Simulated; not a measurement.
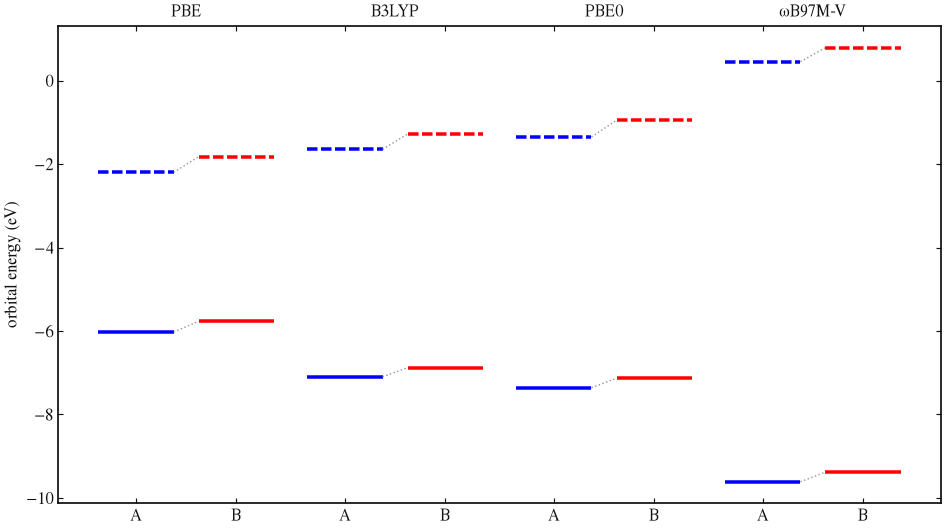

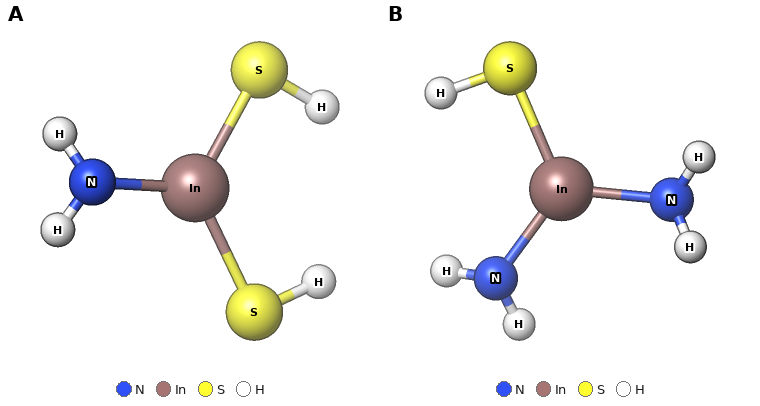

One change: A, InNH₄S₂ (SMILES [NH2][In]([SH])[SH]), becomes B, InN₂H₅S (SMILES [NH2][In]([NH2])[SH]). SH on In is replaced by NH₂. HOMO (solid) and LUMO (dashed) computed in def2-TZVPP at PBE0-D4/def2-TZVP geometries, both minima by their frequencies, gas phase. Empty levels above zero depend strongly on the basis.

What does the change do to HOMO and LUMO?

PBE: the HOMO rises by 0.26 eV, the LUMO rises by 0.38 eV, and the separation goes from 3.82 to 3.94 eV. B3LYP: the HOMO rises by 0.22 eV, the LUMO rises by 0.37 eV, and the separation goes from 5.45 to 5.60 eV. PBE0: the HOMO rises by 0.23 eV, the LUMO rises by 0.40 eV, and the separation goes from 6.01 to 6.18 eV. ωB97M-V: the HOMO rises by 0.23 eV, the LUMO rises by 0.33 eV, and the separation goes from 10.07 to 10.17 eV.

Do the functionals agree on the effect?

They agree on the direction for both levels; the HOMO shift lies between 0.22 and 0.26 eV and the LUMO shift between 0.33 and 0.40 eV, while the separations themselves differ by up to 6.2 eV between functionals.

Note: core potentials past krypton; spin-orbit coupling is left out, and with In it can shift these values.
